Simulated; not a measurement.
# C3F6: geometry relaxation

C3F6, SMILES FC(F)=C(F)C(F)(F)F, computed with B3LYP/6-31G*, RKS.

The geometry comes from this level: PBE0-D4/def2-TZVP. Figures and captions count atoms from 1; the log counts them from 0 in places.

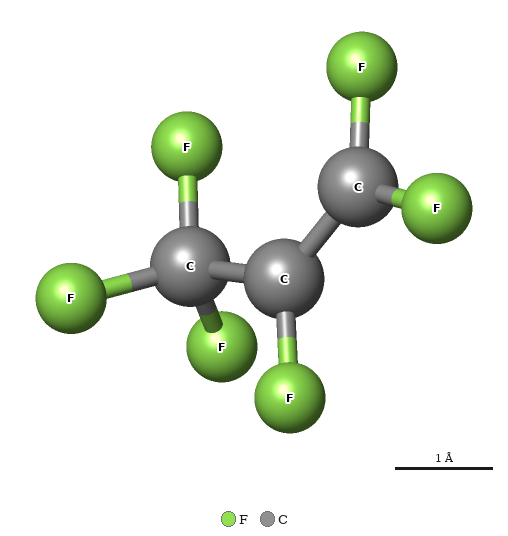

Figure 1. The structure as given in the input (ball-and-stick view, seen at a tilt). Bond lengths as drawn: C–C 1.33 to 1.50 Å and C–F 1.30 to 1.34 Å.

### The input
```yaml
basis:
  gaussian:
    orbitals: "6-31G*"
crystal:
  periodic: [false, false, false]
  atoms:
    - {symbol: F, position_ang: [2.023520, -0.271130, 0.593250]}
    - {symbol: C, position_ang: [1.311770, -0.079850, -0.478440]}
    - {symbol: F, position_ang: [2.048190, -0.035240, -1.552840]}
    - {symbol: C, position_ang: [-0.006940, 0.057990, -0.514960]}
    - {symbol: F, position_ang: [-0.607110, 0.248910, -1.687470]}
    - {symbol: C, position_ang: [-0.955770, 0.025720, 0.641250]}
    - {symbol: F, position_ang: [-1.850240, -0.954150, 0.485310]}
    - {symbol: F, position_ang: [-1.637730, 1.171760, 0.718770]}
    - {symbol: F, position_ang: [-0.325700, -0.164010, 1.795120]}
relax:
  f_tol: 0.002
hamiltonian:
  xc: {name: B3LYP}
output: {orbitals: {seedname: orbitals}}
```

Command:
```bash
dft run run.yaml --threads 1 --pin off --max-ram 3480MiB --events-out events.jsonl --progress --plain --runs-dir runs
```

### What the program printed
```
The last accepted step is kept in runs//last_step.txt (removed where the run ends without a failure and the disk answers)
Functional definition: B3LYP
  name "B3LYP"
  parameter a0 = 0.2
  parameter ax = 0.72
  parameter ac = 0.81
  exchange = (1 - a0 - ax)*slater_x + ax*b88_x + a0*exact_x
  correlation = (1 - ac)*vwn_rpa_c + ac*lyp_c
1311 factors; integrals over basis functions are off by at most 3.0e-4 eV
mean field evaluation 1: about -19406.5433 eV, gradient 4.8e1 eV
mean field evaluation 2: about -19403.7000 eV, gradient 6.6e1 eV
mean field evaluation 4: about -19409.9115 eV, gradient 2.3e0 eV
mean field evaluation 8: about -19409.9570 eV, gradient 9.3e-2 eV
mean field evaluation 16: about -19409.9570 eV, gradient 7.2e-5 eV
mean field -19409.95704429 eV, -713.3027648364 hartree, gradient 7.2e-5 eV, S^2 0.000000; 0 other end points of the search recorded, 0 dependent functions left out
the calculation of the forces begins
reference -19409.95717526 eV, -713.3027696492 hartree; 36, 36 occupied and 99, 99 virtual orbitals, 1311 factors
relax step   1: F+E_penalty+E_count = -19409.95704429 eV  Δ(F+E_penalty+E_count) = +0.000e0 eV  max|allowed force component| = 7.633e-1 eV/Å  Δτ_max = 0.0000 Å  (26 SCF iters, accepted)
these checks for a lower state are left out or cut short: starts, cluster_reference, orbital_swaps, neighbouring_geometries, increment
1311 factors; integrals over basis functions are off by at most 3.0e-4 eV
mean field -19409.98431336 eV, -713.3037669561 hartree, gradient 2.2e-5 eV, S^2 0.000000; 0 other end points of the search recorded, 0 dependent functions left out
the calculation of the forces begins
reference -19409.98444460 eV, -713.3037717790 hartree; 36, 36 occupied and 99, 99 virtual orbitals, 1311 factors
relax step   2: F+E_penalty+E_count = -19409.98431336 eV  Δ(F+E_penalty+E_count) = -2.727e-2 eV  max|allowed force component| = 2.740e-1 eV/Å  Δτ_max = 0.0119 Å  (30 SCF iters, accepted)
these checks for a lower state are left out or cut short: starts, cluster_reference, orbital_swaps, neighbouring_geometries, increment
1311 factors; integrals over basis functions are off by at most 3.0e-4 eV
mean field -19409.98846673 eV, -713.3039195898 hartree, gradient 2.2e-5 eV, S^2 0.000000; 0 other end points of the search recorded, 0 dependent functions left out
the calculation of the forces begins
reference -19409.98859812 eV, -713.3039244179 hartree; 36, 36 occupied and 99, 99 virtual orbitals, 1311 factors
relax step   3: F+E_penalty+E_count = -19409.98846673 eV  Δ(F+E_penalty+E_count) = -4.153e-3 eV  max|allowed force component| = 4.148e-2 eV/Å  Δτ_max = 0.0068 Å  (29 SCF iters, accepted)
these checks for a lower state are left out or cut short: starts, cluster_reference, orbital_swaps, neighbouring_geometries, increment
1311 factors; integrals over basis functions are off by at most 3.0e-4 eV
mean field evaluation 32: about -19409.9885 eV, gradient 5.9e-2 eV
mean field -19409.98849000 eV, -713.3039204449 hartree, gradient 3.5e-5 eV, S^2 0.000000; 0 other end points of the search recorded, 0 dependent functions left out
the calculation of the forces begins
reference -19409.98862138 eV, -713.3039252730 hartree; 36, 36 occupied and 99, 99 virtual orbitals, 1311 factors
relax step   4: F+E_penalty+E_count = -19409.98849000 eV  Δ(F+E_penalty+E_count) = -2.327e-5 eV  max|allowed force component| = 1.827e-2 eV/Å  Δτ_max = 0.0006 Å  (20 SCF iters, accepted)
these checks for a lower state are left out or cut short: starts, cluster_reference, orbital_swaps, neighbouring_geometries, increment
1311 factors; integrals over basis functions are off by at most 3.0e-4 eV
mean field -19409.98849591 eV, -713.3039206621 hartree, gradient 2.5e-5 eV, S^2 0.000000; 0 other end points of the search recorded, 0 dependent functions left out
the calculation of the forces begins
reference -19409.98862729 eV, -713.3039254900 hartree; 36, 36 occupied and 99, 99 virtual orbitals, 1311 factors
relax step   5: F+E_penalty+E_count = -19409.98849591 eV  Δ(F+E_penalty+E_count) = -5.910e-6 eV  max|allowed force component| = 4.782e-3 eV/Å  Δτ_max = 0.0003 Å  (20 SCF iters, accepted)
these checks for a lower state are left out or cut short: starts, cluster_reference, orbital_swaps, neighbouring_geometries, increment
1311 factors; integrals over basis functions are off by at most 3.0e-4 eV
mean field -19409.98849628 eV, -713.3039206757 hartree, gradient 2.2e-5 eV, S^2 0.000000; 0 other end points of the search recorded, 0 dependent functions left out
the calculation of the forces begins
reference -19409.98862766 eV, -713.3039255036 hartree; 36, 36 occupied and 99, 99 virtual orbitals, 1311 factors
relax step   6: F+E_penalty+E_count = -19409.98849628 eV  Δ(F+E_penalty+E_count) = -3.698e-7 eV  max|allowed force component| = 3.254e-3 eV/Å  Δτ_max = 0.0006 Å  (19 SCF iters, accepted)
these checks for a lower state are left out or cut short: starts, cluster_reference, orbital_swaps, neighbouring_geometries, increment
1311 factors; integrals over basis functions are off by at most 3.0e-4 eV
mean field -19409.98849634 eV, -713.3039206776 hartree, gradient 1.7e-5 eV, S^2 0.000000; 0 other end points of the search recorded, 0 dependent functions left out
the calculation of the forces begins
reference -19409.98862771 eV, -713.3039255055 hartree; 36, 36 occupied and 99, 99 virtual orbitals, 1311 factors
relax step   7: F+E_penalty+E_count = -19409.98849634 eV  Δ(F+E_penalty+E_count) = -5.115e-8 eV  max|allowed force component| = 2.743e-3 eV/Å  Δτ_max = 0.0004 Å  (19 SCF iters, accepted)
these checks for a lower state are left out or cut short: starts, cluster_reference, orbital_swaps, neighbouring_geometries, increment
1311 factors; integrals over basis functions are off by at most 3.0e-4 eV
mean field -19409.98849668 eV, -713.3039206901 hartree, gradient 2.2e-5 eV, S^2 0.000000; 0 other end points of the search recorded, 0 dependent functions left out
the calculation of the forces begins
reference -19409.98862805 eV, -713.3039255180 hartree; 36, 36 occupied and 99, 99 virtual orbitals, 1311 factors
relax step   8: F+E_penalty+E_count = -19409.98849668 eV  Δ(F+E_penalty+E_count) = -3.402e-7 eV  max|allowed force component| = 2.881e-4 eV/Å  Δτ_max = 0.0002 Å  (18 SCF iters, accepted)
1311 factors; integrals over basis functions are off by at most 3.0e-4 eV
mean field evaluation 64: about -19409.9885 eV, gradient 2.7e-4 eV
```

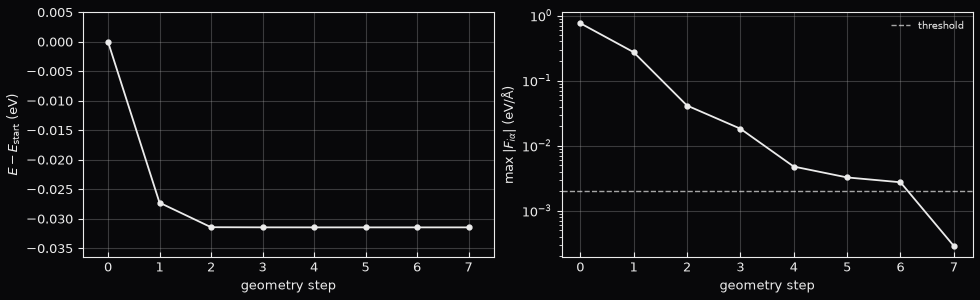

Figure 2. Progress of the relaxation, step by step (the first geometry is step 0 here and step 1 in the log).

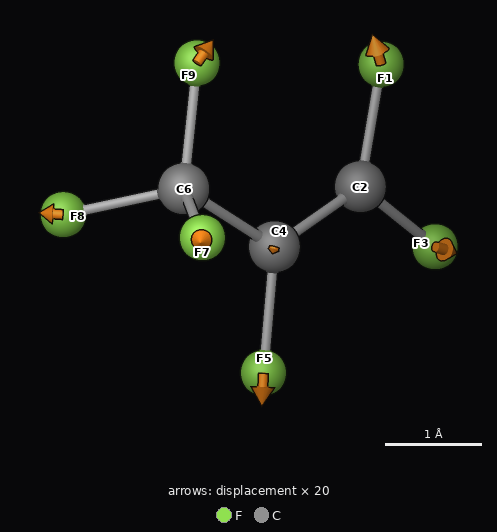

Figure 3. The starting structure with the displacements as orange arrows, magnified 20 times (ball-and-stick view, seen at a tilt). The two geometries are laid on each other by the best rigid fit. The largest moves after the best rigid fit, 0.018 Å, are those of F1 and F5. Largest moves by element: F 0.018 Å, C 0.004 Å. Among the contacts that change: C2–F3 1.303 → 1.317 Å, C4–F5 1.331 → 1.345 Å, C6–F7 1.336 → 1.347 Å, C2–C4 1.326 → 1.332 Å. Over 7 geometry steps the energy falls by 0.031 eV. The largest force component goes from 0.76 to 0.00029 eV/Å. (Atoms are counted from 1 in the order of the input.)

```
mean field -19409.98849668 eV, -713.3039206901 hartree, gradient 2.2e-5 eV, S^2 0.000000; 1 other end points of the search recorded, 0 dependent functions left out
the calculation of the forces begins
reference -19409.98862805 eV, -713.3039255180 hartree; 36, 36 occupied and 99, 99 virtual orbitals, 1311 factors
Total energy: -19409.98862805 eV, -713.3039255180 hartree
Atom 0 at     2.024298    -0.272074     0.611101 Å, force     0.000065    -0.000023     0.000005 eV/Å
Atom 1 at     1.314229    -0.079723    -0.479731 Å, force     0.000036     0.000095    -0.000091 eV/Å
Atom 2 at     2.061550    -0.035363    -1.563659 Å, force    -0.000052    -0.000035     0.000046 eV/Å
Atom 3 at    -0.010062     0.058322    -0.518095 Å, force    -0.000288     0.000109    -0.000037 eV/Å
Atom 4 at    -0.615411     0.250548    -1.703626 Å, force     0.000179    -0.000075     0.000078 eV/Å
Atom 5 at    -0.957894     0.025882     0.641092 Å, force     0.000191    -0.000081    -0.000123 eV/Å
Atom 6 at    -1.860590    -0.962466     0.487192 Å, force    -0.000073    -0.000036     0.000031 eV/Å
Atom 7 at    -1.644629     1.182136     0.723730 Å, force    -0.000027     0.000094     0.000006 eV/Å
Atom 8 at    -0.311501    -0.167262     1.801986 Å, force    -0.000031    -0.000047     0.000086 eV/Å
Dipole moment:     0.204962    -0.017786    -0.026273 e Å
```

### Trajectory as extended XYZ (Å, eV, eV/Å), 8 frames, from step=1 to step=8
```
9
Properties=species:S:1:pos:R:3:forces:R:3 step=1 energy=-19409.95704
F     2.0235   -0.2711    0.5933    0.3781  -0.1229   0.7633
C     1.3118   -0.0799   -0.4784   -0.3715   0.0400  -0.0219
F     2.0482   -0.0352   -1.5528    0.4167   0.0370  -0.7141
C    -0.0069    0.0580   -0.5150   -0.0271  -0.0487   0.4668
F    -0.6071    0.2489   -1.6875   -0.3191   0.1010  -0.6193
C    -0.9558    0.0257    0.6412    0.2193   0.0188  -0.3707
F    -1.8502   -0.9542    0.4853   -0.4093  -0.4702  -0.1095
F    -1.6377    1.1718    0.7188   -0.3067   0.5534   0.0026
F    -0.3257   -0.1640    1.7951    0.4197  -0.1085   0.6028
9
Properties=species:S:1:pos:R:3:forces:R:3 step=2 energy=-19409.98431
F     2.0263   -0.2725    0.6040    0.1152  -0.0420   0.2740
C     1.3140   -0.0801   -0.4787   -0.1831   0.0228  -0.0365
F     2.0567   -0.0353   -1.5600    0.1447   0.0128  -0.2482
C    -0.0093    0.0585   -0.5171    0.0469  -0.0276   0.2061
F    -0.6130    0.2506   -1.6977   -0.1056   0.0344  -0.2144
C    -0.9577    0.0258    0.6421    0.0944   0.0118  -0.1930
F    -1.8566   -0.9599    0.4863   -0.1547  -0.1711  -0.0296
F    -1.6427    1.1783    0.7211   -0.1174   0.2004   0.0111
F    -0.3178   -0.1654    1.8000    0.1596  -0.0415   0.2305
9
Properties=species:S:1:pos:R:3:forces:R:3 step=3 energy=-19409.98847
F     2.0251   -0.2731    0.6106   -0.0034  -0.0010   0.0132
C     1.3142   -0.0800   -0.4792   -0.0070   0.0036  -0.0268
F     2.0612   -0.0354   -1.5636    0.0021   0.0000  -0.0012
C    -0.0101    0.0587   -0.5185    0.0033  -0.0050   0.0415
F    -0.6152    0.2514   -1.7036   -0.0031   0.0015  -0.0115
C    -0.9581    0.0259    0.6414    0.0074   0.0032  -0.0349
F    -1.8600   -0.9631    0.4876   -0.0035  -0.0013   0.0023
F    -1.6454    1.1818    0.7232   -0.0032   0.0014   0.0028
F    -0.3117   -0.1663    1.8019    0.0074  -0.0024   0.0146
9
Properties=species:S:1:pos:R:3:forces:R:3 step=4 energy=-19409.98849
F     2.0246   -0.2730    0.6110   -0.0037   0.0001   0.0025
C     1.3141   -0.0800   -0.4794    0.0040   0.0016  -0.0160
F     2.0613   -0.0354   -1.5636   -0.0012  -0.0004   0.0045
C    -0.0101    0.0587   -0.5183   -0.0024  -0.0019   0.0183
F    -0.6152    0.2514   -1.7037    0.0002   0.0001  -0.0021
C    -0.9580    0.0259    0.6412    0.0007   0.0011  -0.0107
F    -1.8601   -0.9631    0.4876    0.0009   0.0014   0.0008
F    -1.6454    1.1818    0.7233    0.0007  -0.0016   0.0006
F    -0.3114   -0.1664    1.8020    0.0009  -0.0004   0.0022
9
Properties=species:S:1:pos:R:3:forces:R:3 step=5 energy=-19409.98850
F     2.0243   -0.2729    0.6111   -0.0009   0.0002   0.0000
C     1.3142   -0.0799   -0.4796    0.0014   0.0003  -0.0048
F     2.0614   -0.0354   -1.5637   -0.0005  -0.0001   0.0023
C    -0.0101    0.0586   -0.5181    0.0004  -0.0004   0.0018
F    -0.6152    0.2514   -1.7036    0.0003  -0.0001   0.0003
C    -0.9579    0.0259    0.6410   -0.0008  -0.0001   0.0022
F    -1.8601   -0.9630    0.4876    0.0007   0.0006  -0.0003
F    -1.6453    1.1818    0.7233    0.0006  -0.0006  -0.0002
F    -0.3113   -0.1665    1.8020   -0.0011   0.0002  -0.0013
9
Properties=species:S:1:pos:R:3:forces:R:3 step=6 energy=-19409.98850
F     2.0245   -0.2725    0.6109   -0.0008   0.0000   0.0006
C     1.3143   -0.0798   -0.4797    0.0020   0.0000   0.0001
F     2.0615   -0.0353   -1.5638   -0.0002  -0.0001   0.0000
C    -0.0100    0.0584   -0.5180   -0.0033   0.0004  -0.0013
F    -0.6153    0.2509   -1.7035    0.0005  -0.0001   0.0005
C    -0.9580    0.0259    0.6411    0.0005  -0.0003   0.0008
F    -1.8604   -0.9627    0.4873    0.0004   0.0003  -0.0002
F    -1.6450    1.1820    0.7235    0.0005  -0.0003  -0.0003
F    -0.3116   -0.1669    1.8021    0.0003   0.0000  -0.0002
9
Properties=species:S:1:pos:R:3:forces:R:3 step=7 energy=-19409.98850
F     2.0243   -0.2722    0.6111    0.0003   0.0006   0.0001
C     1.3142   -0.0796   -0.4797   -0.0017  -0.0021  -0.0008
F     2.0615   -0.0354   -1.5637    0.0002   0.0008   0.0003
C    -0.0101    0.0583   -0.5181    0.0027   0.0003  -0.0006
F    -0.6154    0.2507   -1.7036   -0.0002  -0.0001   0.0003
C    -0.9579    0.0259    0.6411   -0.0008   0.0003   0.0004
F    -1.8605   -0.9626    0.4873    0.0000  -0.0001   0.0001
F    -1.6447    1.1821    0.7236   -0.0004   0.0002   0.0004
F    -0.3114   -0.1672    1.8020   -0.0002   0.0000  -0.0001
9
Properties=species:S:1:pos:R:3:forces:R:3 step=8 energy=-19409.98850
F     2.0243   -0.2721    0.6111    0.0001   0.0000   0.0000
C     1.3142   -0.0797   -0.4797    0.0000   0.0001  -0.0001
F     2.0615   -0.0354   -1.5637   -0.0001   0.0000   0.0000
C    -0.0101    0.0583   -0.5181   -0.0003   0.0001   0.0000
F    -0.6154    0.2505   -1.7036    0.0002  -0.0001   0.0001
C    -0.9579    0.0259    0.6411    0.0002  -0.0001  -0.0001
F    -1.8606   -0.9625    0.4872   -0.0001   0.0000   0.0000
F    -1.6446    1.1821    0.7237    0.0000   0.0001   0.0000
F    -0.3115   -0.1673    1.8020    0.0000   0.0000   0.0001
```

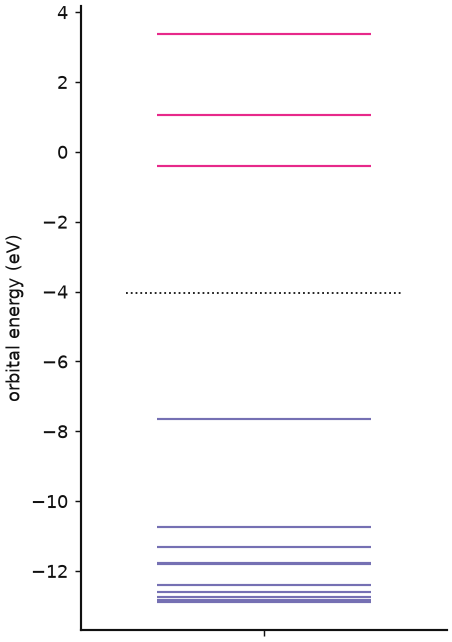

Figure 4. Orbital energies near the frontier; the dotted line parts filled from empty levels, and levels within 0.02 eV of each other stand side by side. Highest filled −7.65 eV, lowest empty −0.41 eV, 7.24 eV apart.

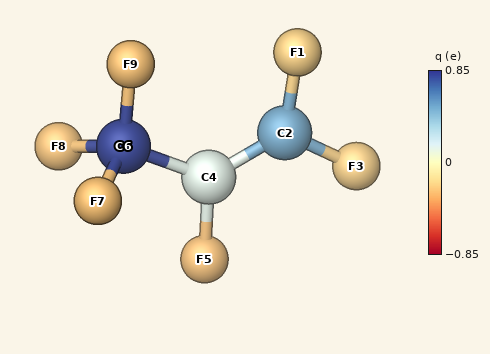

Figure 5. Mulliken charges, as the colour of each atom (ball-and-stick view, seen at a tilt; atoms are numbered from 1 in the order of the input). By element: F −0.27 to −0.21 and C +0.14 to +0.81 e.

### Summary

```json
{"quantity": "outcome", "value": "converged"}
{"quantity": "total energy", "value": "−713.303926 hartree"}
{"quantity": "basis functions", "value": "135"}
{"quantity": "largest force", "value": "0.000 eV/Å"}
{"quantity": "SCF solution under orbital rotations", "value": "stable"}
{"quantity": "HOMO", "value": "−7.65 eV"}
{"quantity": "LUMO", "value": "−0.41 eV"}
{"quantity": "dipole moment", "value": "1.00 D"}
{"quantity": "hardware", "value": "1 thread of Arm Neoverse V2, 24 GiB of memory available, shared host"}
{"quantity": "wall time", "value": "64 s"}
{"quantity": "peak memory", "value": "0.35 GiB"}
```
